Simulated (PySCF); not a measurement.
C₄H₁₂BPSi

```json
{"atom": "B", "x (Å)": "-0.1651", "y (Å)": "2.4221", "z (Å)": "-0.6627"}
{"atom": "P", "x (Å)": "-0.5089", "y (Å)": "0.8129", "z (Å)": "0.3070"}
{"atom": "C", "x (Å)": "-1.8428", "y (Å)": "-0.3200", "z (Å)": "-0.2843"}
{"atom": "C", "x (Å)": "-1.3441", "y (Å)": "-1.7529", "z (Å)": "-0.0617"}
{"atom": "C", "x (Å)": "0.1475", "y (Å)": "-1.7005", "z (Å)": "0.0773"}
{"atom": "C", "x (Å)": "0.7233", "y (Å)": "-0.5198", "z (Å)": "0.3000"}
{"atom": "Si", "x (Å)": "2.5553", "y (Å)": "-0.1477", "z (Å)": "0.5179"}
{"atom": "H", "x (Å)": "0.0872", "y (Å)": "2.0226", "z (Å)": "-1.7614"}
{"atom": "H", "x (Å)": "0.7601", "y (Å)": "2.9370", "z (Å)": "-0.1163"}
{"atom": "H", "x (Å)": "-1.1714", "y (Å)": "3.0577", "z (Å)": "-0.6077"}
{"atom": "H", "x (Å)": "-0.7924", "y (Å)": "0.8561", "z (Å)": "1.6816"}
{"atom": "H", "x (Å)": "-2.7950", "y (Å)": "-0.1175", "z (Å)": "0.2074"}
{"atom": "H", "x (Å)": "-1.9682", "y (Å)": "-0.1168", "z (Å)": "-1.3522"}
{"atom": "H", "x (Å)": "-1.7656", "y (Å)": "-2.1720", "z (Å)": "0.8581"}
{"atom": "H", "x (Å)": "-1.6395", "y (Å)": "-2.4120", "z (Å)": "-0.8810"}
{"atom": "H", "x (Å)": "0.7035", "y (Å)": "-2.6259", "z (Å)": "0.0233"}
{"atom": "H", "x (Å)": "3.0170", "y (Å)": "0.6874", "z (Å)": "-0.5870"}
{"atom": "H", "x (Å)": "2.7286", "y (Å)": "0.5314", "z (Å)": "1.8054"}
{"atom": "H", "x (Å)": "3.2609", "y (Å)": "-1.4327", "z (Å)": "0.5288"}
```

Geometry: GFN2-xTB.

Level of theory: PySCF, PBE0/pcSseg-1, SCF density, gas phase, non-relativistic.

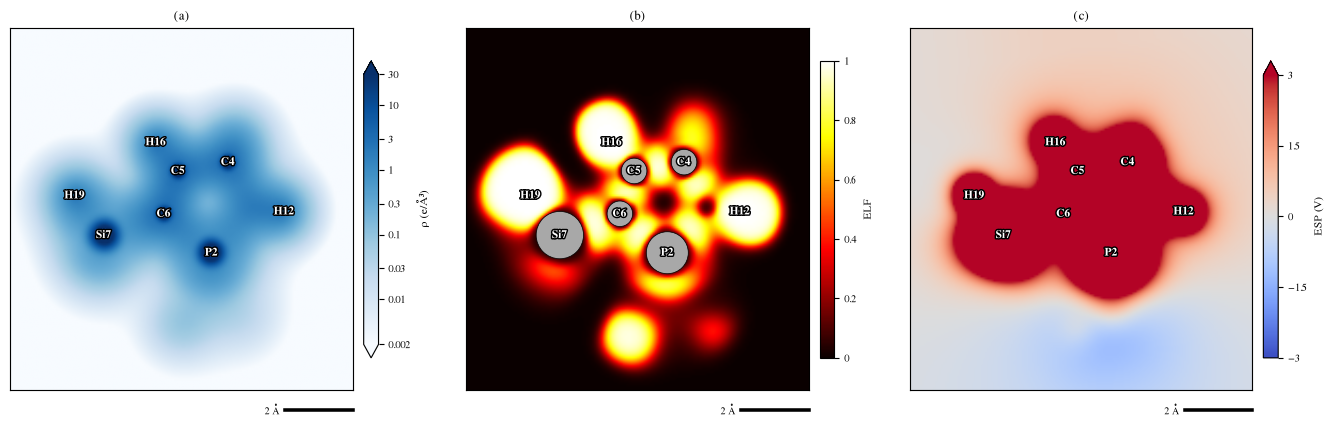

Figure 1. (a) total electron density; (b) electron localisation function; (c) electrostatic potential on the plane of atoms C5, C6 and Si7. Grey discs cover the atomic cores in the ELF map.

> Read the bonding off the picture.

- The plane passes through P, C, Si and H nuclei.
- C–C (1.33 Å): the density is about 2.3 e/Å³ at the midpoint; the ELF peaks at about 0.90 between the atoms: a multiple bond.
- C–P (1.82 Å): ρ is about 1.2 e/Å³ halfway; the ELF peaks at about 0.95 between the atoms; localised, covalent bonding.
- C–Si (1.88 Å): the density is about 0.91 e/Å³ at the midpoint; the ELF peaks at about 0.95 between the atoms (a shared electron pair).
- C–H (1.08 Å): ρ is about 2 e/Å³ halfway; the ELF climbs to about 1 towards the hydrogen, as it does in any bond to H: a covalent bond by its length.
- C–C (1.50 Å): the density is about 1.7 e/Å³ at the midpoint; the ELF peaks at about 0.95 between the atoms, as expected for localised, covalent bonding.
- In this plane, outside the dense part of the molecule, the potential is most negative (−1.2 V) near H9, which lies off the plane.

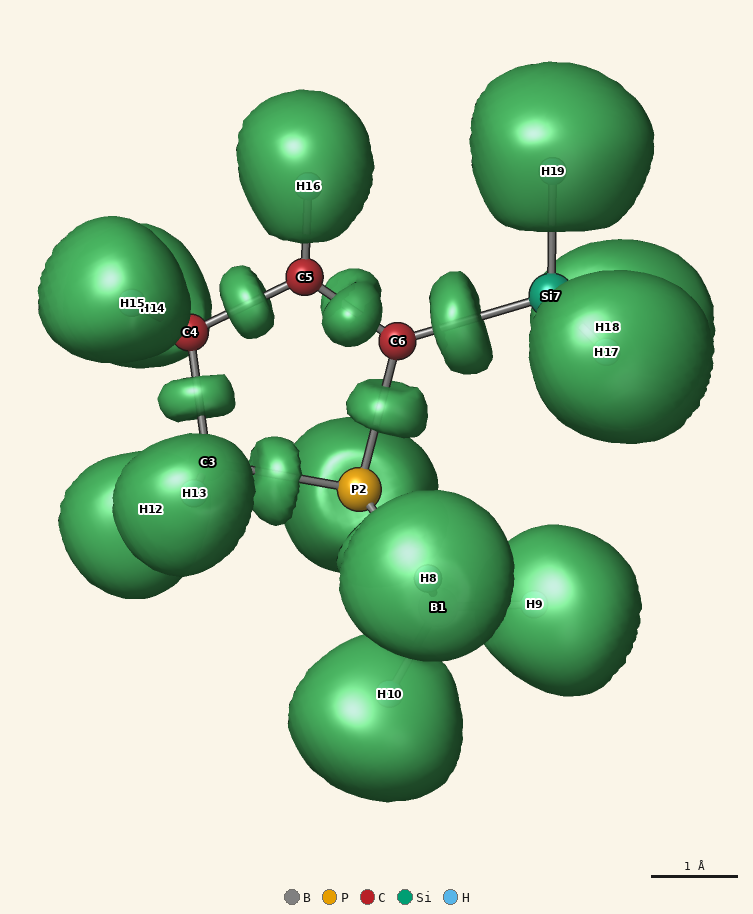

Figure 2. Isosurface of the ELF at 0.8 (green), seen across its widest extent. Only the valence region is drawn (cores and ρ < 0.01 e/Å³ removed).

> Describe the localisation domains.

The surface consists of one region between bonded B–P atoms (shared pairs), three regions between bonded C–C atoms (shared pairs), two regions between bonded C–P atoms (shared pairs), one region between bonded C–Si atoms (shared pairs) and twelve regions around hydrogen nuclei.

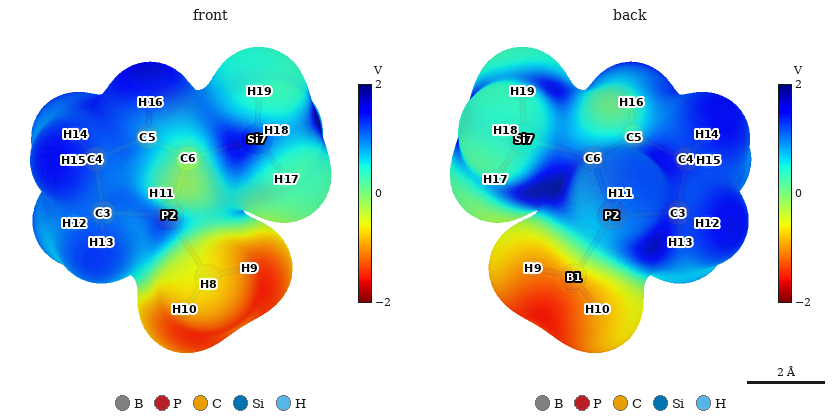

Figure 3. The molecular electrostatic potential painted on the density surface at 0.004 e/bohr³, seen from the front and from behind; the colour scale runs from red (negative) to blue (positive).

> Where is the surface potential most negative and most positive?

The most negative region (about −1.5 V) lies over H10, the most positive (about +1.9 V) over P2 and Si7.

> How polar is the molecule by this calculation?

Its dipole moment is 5.31 D.

Timing: the PBE0/pcSseg-1 NMR shielding run behind this (19 atoms in its input) took 1.9 min (wall time) on one thread (processor not recorded).
